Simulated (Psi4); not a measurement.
Run report: SiHF2, geometry relaxation (part 1 of 4)

The run: geometry relaxation of SiHF2, multiplicity 2. Method and program: TPSSh/def2-SVP, UKS, dispersion D3(BJ) (Psi4 1.11).

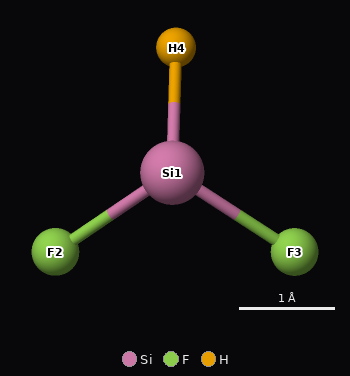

**Figure 1.** The input geometry (ball-and-stick view, seen on its broad side; atoms are numbered from 1 in the order of the input). Bond lengths as drawn: F–Si 1.58 Å and H–Si 1.46 Å.

Input file (calc.dat):
```
memory 1.6 GB

molecule molecule1 {
  0 2
  Si
  F 1 1.584013
  F 1 1.584006 2 105.53417
  H 1 1.462563 3 110.15135 2 -118.89141
  units angstrom
  symmetry c1
}

set basis def2-SVP
set reference uks
set geom_maxiter 50

e_tot, wfn = optimize("tpssh-d3bj2b", return_wfn=True)
```

Launch command:
```bash
psi4 -i calc.dat -o calc.out -n 1
```

Output:
```
Psi4 1.11 release

gradient() will perform analytic gradient computation.

   => Loading Basis Set <=

    Name: DEF2-SVP
    Role: ORBITAL
    Keyword: BASIS

   => TPSSH-D3(BJ): Empirical Dispersion <=

        s6 =       1.000000
        s8 =       2.238200
        a1 =       0.452900
        a2 =       4.655000

         ---------------------------------------------------------
                                   SCF
                              UKS Reference
                        1 Threads,   1525 MiB Core
         ---------------------------------------------------------

  ==> Geometry <==

    Molecular point group: c1
    Full point group: C1

    Geometry (in Angstrom), charge = 0, multiplicity = 2:

       Center              X                  Y                   Z               Mass
    ------------   -----------------  -----------------  -----------------  -----------------
         SI          -0.018087790432    -0.422892410814    -0.321373644346    27.976926534650
         F           -0.018087790432    -0.422892410814     1.262639355654    18.998403162730
         F           -0.018087790432     1.103251285900    -0.745591070930    18.998403162730
         H            1.184053794916    -1.086004276362    -0.825584702846     1.007825032230

  Running in c1 symmetry.

  Rotational constants: A =      0.92933  B =      0.27325  C =      0.21803 [cm^-1]
  Rotational constants: A =  27860.70099  B =   8191.88903  C =   6536.47914 [MHz]
  Nuclear repulsion =  110.057415517467930

  Charge       = 0
  Multiplicity = 2
  Electrons    = 33
  Nalpha       = 17
  Nbeta        = 16

  ==> Algorithm <==

  SCF Algorithm Type is DF.
  DIIS enabled.
  MOM disabled.
  Fractional occupation disabled.
  Guess Type is SAD.
  Energy threshold   = 1.00e-08
  Density threshold  = 1.00e-08
  Integral threshold = 1.00e-12

  ==> Primary Basis <==

  Basis Set: DEF2-SVP
    Blend: DEF2-SVP
    Number of shells: 23
    Number of basis functions: 51
    Number of Cartesian functions: 54
    Spherical Harmonics?: true
    Max angular momentum: 2

  ==> DFT Potential <==

   => LibXC <=

    Version 7.1.2

   => Composite Functional: TPSSH-D3BJ2B <=

    TPSSh-d3bj2b Hyb-GGA Exchange-Correlation Functional

    Deriv               =              1
    GGA                 =           TRUE
    Meta                =           TRUE

    Exchange Hybrid     =           TRUE
    MP2 Hybrid          =          FALSE

   => Exchange Functionals <=

    0.9000   Tao, Perdew, Staroverov & Scuseria

   => Exact (HF) Exchange <=

    0.1000               HF

   => Correlation Functionals <=

    1.0000   Tao, Perdew, Staroverov & Scuseria

   => LibXC Density Thresholds  <==

    XC_HYB_MGGA_XC_TPSSH:  1.00E-15

   => Molecular Quadrature <=

    Radial Scheme          =       TREUTLER
    Pruning Scheme         =           NONE
    Nuclear Scheme         =       TREUTLER

    Blocking Scheme        =         OCTREE
    BS radius alpha        =              1
    Pruning alpha          =              1
    Radial Points          =             75
    Spherical Points       =            302
    Total Points           =          87294
    Total Blocks           =            706
    Max Points             =            254
    Max Functions          =             50
    Weights Tolerance      =       1.00E-15

   => Loading Basis Set <=

    Name: (DEF2-SVP AUX)
    Role: JKFIT
    Keyword: DF_BASIS_SCF

  ==> Integral Setup <==

  DFHelper Memory: AOs need 0.007 GiB; user supplied 0.845 GiB.
  SCF_SUBTYPE=INCORE selected. In-core MEM_DF algorithm will be used.
  Using in-core AOs.

  ==> MemDFJK: Density-Fitted J/K Matrices <==

    J tasked:                   Yes
    K tasked:                   Yes
    wK tasked:                   No
    Memory [MiB]:               865
    Algorithm:                 Core
    Schwarz Cutoff:           1E-12
    Mask sparsity (%):       0.3845
    Fitting Condition:        1E-10

   => Auxiliary Basis Set <=

  Basis Set: (DEF2-SVP AUX)
    Blend: DEF2-UNIVERSAL-JKFIT
    Number of shells: 94
    Number of basis functions: 300
    Number of Cartesian functions: 361
    Spherical Harmonics?: true
    Max angular momentum: 4

  Cached 100.0% of DFT collocation blocks in 0.272 [GiB].

  Minimum eigenvalue in the overlap matrix is 3.5977150594E-02.
  Reciprocal condition number of the overlap matrix is 1.0344114390E-02.
    Using symmetric orthogonalization.

  ==> Pre-Iterations <==

  SCF Guess: Superposition of Atomic Densities via on-the-fly atomic UHF (no occupation information).

   -------------------------
    Irrep   Nso     Nmo
   -------------------------
     A         51      51
   -------------------------
    Total      51      51
   -------------------------

  ==> Iterations <==

                           Total Energy        Delta E     RMS |[F,P]|

   @DF-UKS iter SAD:  -489.20519349392191   -4.89205e+02   0.00000e+00
   @DF-UKS iter   1:  -489.51371083597030   -3.08517e-01   9.48267e-03 ADIIS/DIIS
   @DF-UKS iter   2:  -489.37901546575716    1.34695e-01   1.57267e-02 ADIIS/DIIS
   @DF-UKS iter   3:  -489.58905528902199   -2.10040e-01   6.60495e-04 ADIIS/DIIS
   @DF-UKS iter   4:  -489.58971183526569   -6.56546e-04   1.01956e-04 ADIIS/DIIS
   @DF-UKS iter   5:  -489.58972629793431   -1.44627e-05   1.86478e-05 DIIS
   @DF-UKS iter   6:  -489.58972700054352   -7.02609e-07   5.65378e-06 DIIS
   @DF-UKS iter   7:  -489.58972708629108   -8.57476e-08   1.61046e-06 DIIS
   @DF-UKS iter   8:  -489.58972709588193   -9.59085e-09   4.63903e-07 DIIS
   @DF-UKS iter   9:  -489.58972709646332   -5.81394e-10   1.85954e-07 DIIS
   @DF-UKS iter  10:  -489.58972709648566   -2.23395e-11   1.21384e-07 DIIS
   @DF-UKS iter  11:  -489.58972709649908   -1.34150e-11   8.54711e-09 DIIS
  Energy and wave function converged.

  ==> Post-Iterations <==

   Electrons on quadrature grid:
      Nalpha   =   16.9999395687 ; deviation = -6.043e-05
      Nbeta    =   15.9999426881 ; deviation = -5.731e-05
      Ntotal   =   32.9998822567 ; deviation = -1.177e-04

   @Spin Contamination Metric:   1.808995060E-03
   @S^2 Expected:                7.500000000E-01
   @S^2 Observed:                7.518089951E-01
   @S   Expected:                5.000000000E-01
   @S   Observed:                5.000000000E-01

    Orbital Energies [Eh]
    ---------------------

    Alpha Occupied:

       1A    -66.057356     2A    -24.612920     3A    -24.612847
       4A     -5.294170     5A     -3.647146     6A     -3.646834
       7A     -3.643278     8A     -1.168294     9A     -1.147918
      10A     -0.552967    11A     -0.475646    12A     -0.463132
      13A     -0.447918    14A     -0.414699    15A     -0.399234
      16A     -0.391932    17A     -0.223990

    Alpha Virtual:

      18A      0.011983    19A      0.041854    20A      0.093734
      21A      0.173949    22A      0.323824    23A      0.398182
      24A      0.411585    25A      0.444418    26A      0.457517
      27A      0.483642    28A      0.552575    29A      0.804671
      30A      0.862753    31A      1.175928    32A      1.177124
      33A      1.181328    34A      1.264033    35A      1.272843
      36A      1.280421    37A      1.465648    38A      1.553251
      39A      1.670814    40A      1.729524    41A      2.112021
      42A      3.018492    43A      3.031645    44A      3.037747
      45A      3.040753    46A      3.051538    47A      3.136727
      48A      3.149561    49A      3.258925    50A      3.484457
      51A      3.583152

    Beta Occupied:

       1A    -66.054343     2A    -24.610469     3A    -24.610397
       4A     -5.290326     5A     -3.644624     6A     -3.641406
       7A     -3.637928     8A     -1.163563     9A     -1.143187
      10A     -0.541362    11A     -0.470353    12A     -0.456191
      13A     -0.435279    14A     -0.406559    15A     -0.397294
      16A     -0.378341

    Beta Virtual:

      17A     -0.114549    18A      0.034771    19A      0.059282
      20A      0.116056    21A      0.190369    22A      0.352348
      23A      0.407568    24A      0.426914    25A      0.473167
      26A      0.481316    27A      0.517787    28A      0.598941
      29A      0.816694    30A      0.907755    31A      1.179349
      32A      1.180392    33A      1.190857    34A      1.272217
      35A      1.275567    36A      1.287413    37A      1.484122
      38A      1.590655    39A      1.698172    40A      1.740656
      41A      2.146166    42A      3.021585    43A      3.035423
      44A      3.042884    45A      3.045432    46A      3.055347
      47A      3.142843    48A      3.157011    49A      3.263708
      50A      3.490639    51A      3.589337

    Final Occupation by Irrep:
              A
    DOCC [    16 ]
    SOCC [     1 ]
    NA   [    17 ]
    NB   [    16 ]

  @DF-UKS Final Energy:  -489.58972709649908

   => Energetics <=

    Nuclear Repulsion Energy =            110.0574155174679305
    One-Electron Energy =                -899.1369045187096845
    Two-Electron Energy =                 337.7177609882368188
    DFT Exchange-Correlation Energy =     -38.2261770042053683
    Empirical Dispersion Energy =          -0.0018220792887575
    VV10 Nonlocal Energy =                  0.0000000000000000
    Total Energy =                       -489.5897270964990753

  UHF NO Occupations:
  HONO-2 :   15  A 1.9999056
  HONO-1 :   16  A 1.9992942
  HONO-0 :   17  A 1.0000000
  LUNO+0 :   18  A 0.0007058
  LUNO+1 :   19  A 0.0000944
  LUNO+2 :   20  A 0.0000567
  LUNO+3 :   21  A 0.0000268

Computation Completed

Properties will be evaluated at   0.000000,   0.000000,   0.000000 [a0]

Properties computed using the SCF density matrix

 Multipole Moments:

 ------------------------------------------------------------------------------------
     Multipole            Electronic (a.u.)      Nuclear  (a.u.)        Total (a.u.)
 ------------------------------------------------------------------------------------

 L = 1.  Multiply by 2.5417464519 to convert [e a0] to [Debye]
 Dipole X            :         -1.0973138            1.1437463            0.0464326
 Dipole Y            :          1.2512947           -1.6691349           -0.4178402
 Dipole Z            :          0.9512630           -1.2687265           -0.3174635
 Magnitude           :                                                    0.5268107

 ------------------------------------------------------------------------------------

	total time  =         10 seconds =       0.17 minutes

         ------------------------------------------------------------
                                   SCF GRAD
         ------------------------------------------------------------

  ==> Geometry <==

    Molecular point group: c1
    Full point group: C1

    Geometry (in Angstrom), charge = 0, multiplicity = 2:

       Center              X                  Y                   Z               Mass
    ------------   -----------------  -----------------  -----------------  -----------------
         SI          -0.018087790432    -0.422892410814    -0.321373644346    27.976926534650
         F           -0.018087790432    -0.422892410814     1.262639355654    18.998403162730
         F           -0.018087790432     1.103251285900    -0.745591070930    18.998403162730
         H            1.184053794916    -1.086004276362    -0.825584702846     1.007825032230

  Nuclear repulsion =  110.057415517467930

  ==> Basis Set <==

  Basis Set: DEF2-SVP
    Blend: DEF2-SVP
    Number of shells: 23
    Number of basis functions: 51
    Number of Cartesian functions: 54
    Spherical Harmonics?: true
    Max angular momentum: 2

  ==> DFJKGrad: Density-Fitted SCF Gradients <==

    Gradient:                    1
    J tasked:                  Yes
    K tasked:                  Yes
    wK tasked:                  No
    Integrals threads:           1
    Memory [MiB]:             1144
    Schwarz Cutoff:          1E-12
    Fitting Condition:       1E-10

   => Auxiliary Basis Set <=

  Basis Set: (DEF2-SVP AUX)
    Blend: DEF2-UNIVERSAL-JKFIT
    Number of shells: 94
    Number of basis functions: 300
    Number of Cartesian functions: 361
    Spherical Harmonics?: true
    Max angular momentum: 4

   => Molecular Quadrature <=

    Radial Scheme          =       TREUTLER
    Pruning Scheme         =           NONE
    Nuclear Scheme         =       TREUTLER

    Blocking Scheme        =         OCTREE
    BS radius alpha        =              1
    Pruning alpha          =              1
    Radial Points          =             75
    Spherical Points       =            302
    Total Points           =          87294
    Total Blocks           =            706
    Max Points             =            254
    Max Functions          =             50
    Weights Tolerance      =       1.00E-15

  -Total Gradient:
     Atom            X                  Y                   Z
    ------   -----------------  -----------------  -----------------
       1        0.016346150661     0.022482164124     0.017089289045
       2       -0.002245102995     0.002520270246    -0.030715438018
       3       -0.002236153295    -0.028927603005     0.010652192289
       4       -0.011845168181     0.003686959770     0.002792871726

	total time  =          1 seconds =       0.02 minutes

    			-----------------------------------------

    			 OPTKING 3.0: for geometry optimizations

    			        with contributions from

    			-----------------------------------------

	                            ===> Fragment 1 <==

	 Z (Atomic Numbers)          Masses                          Geom
	      14.000000            27.976927         -0.03418097 -0.79915084 -0.60730817
	       9.000000            18.998403         -0.03418097 -0.79915084  2.38604258
	       9.000000            18.998403         -0.03418097  2.08484278 -1.40896293
	       1.000000             1.007825          2.23753739 -2.05225065 -1.56012898

	 - Coordinate -           - BOHR/RAD -       - ANG/DEG -
	 R(1,2)           =         2.993351           1.584013
	 R(1,3)           =         2.993338           1.584006
	 R(1,4)           =         2.763844           1.462563
	 B(2,1,3)         =         1.841919         105.534170
	 B(2,1,4)         =         1.922763         110.166221
	 B(3,1,4)         =         1.922504         110.151350
	 O(2,1,3,4)       =        -1.003868         -57.517381
	 O(3,1,2,4)       =         1.004017          57.525958
	 O(4,1,2,3)       =        -0.964812         -55.279645

	        --- Internal Coordinate Step in ANG or DEG, aJ/ANG or AJ/DEG ---
	-------------------------------------------------------------------------------
	           Coordinate      Previous         Force          Change          New
	           ----------      --------        ------          ------        ------
	               R(1,2)       1.58401        0.25265        0.02955       1.61356
	               R(1,3)       1.58401        0.25271        0.02956       1.61356
	               R(1,4)       1.46256        0.10238        0.03443       1.49700
	             B(2,1,3)     105.53417        0.00045        1.42996     106.96413
	             B(2,1,4)     110.16622       -0.00028       -1.61128     108.55494
	             B(3,1,4)     110.15135       -0.00028       -1.60191     108.54944
	           O(2,1,3,4)     -57.51738        0.00000       -0.97629     -58.49368
	           O(3,1,2,4)      57.52596       -0.00000        0.97073      58.49669
	           O(4,1,2,3)     -55.27964       -0.00032       -2.39883     -57.67847
	-------------------------------------------------------------------------------

	                                 ==> Convergence Check <==

	Measures of convergence in internal coordinates in au.

	Criteria marked as inactive (o), active & met (*), and active & unmet ( ).

	----------------------------------------------------------------------------------------------~
	   Step    Total Energy     Delta E     Max Force     RMS Force      Max Disp      RMS Disp   ~
	----------------------------------------------------------------------------------------------~
	  Convergence Criteria     1.00e-06 *    3.00e-04 *             o    1.20e-03 *             o~
	----------------------------------------------------------------------------------------------~
	     1    -489.58972710   -4.90e+02      3.07e-02      1.53e-02 o    6.51e-02      4.08e-02 o  ~
	----------------------------------------------------------------------------------------------

Next Geometry in Ang
	Fragment 1 (Ang)

	   Si  -0.0418661923  -0.4226190719  -0.3212058512
	    F  -0.0137655163  -0.4431157426   1.2919829245
	    F  -0.0138253839   1.1261730272  -0.7729194593
	    H   1.1992475162  -1.0889760248  -0.8277676765

    Structure for next step:
    Molecular point group: c1
    Full point group: C1

    Geometry (in Angstrom), charge = 0, multiplicity = 2:

    SI
    F             1    1.613564
    F             1    1.613564      2  106.964126
    H             1    1.496997      3  108.549438      2 -116.954341

gradient() will perform analytic gradient computation.

  ==> Geometry <==

    Molecular point group: c1
    Full point group: C1

    Geometry (in Angstrom), charge = 0, multiplicity = 2:
```

Time and hardware: the Psi4 run behind this (4 atoms in its input) took 38 s of wall time on one thread of AMD EPYC 7R43 (Zen 3). The host was shared with other jobs.
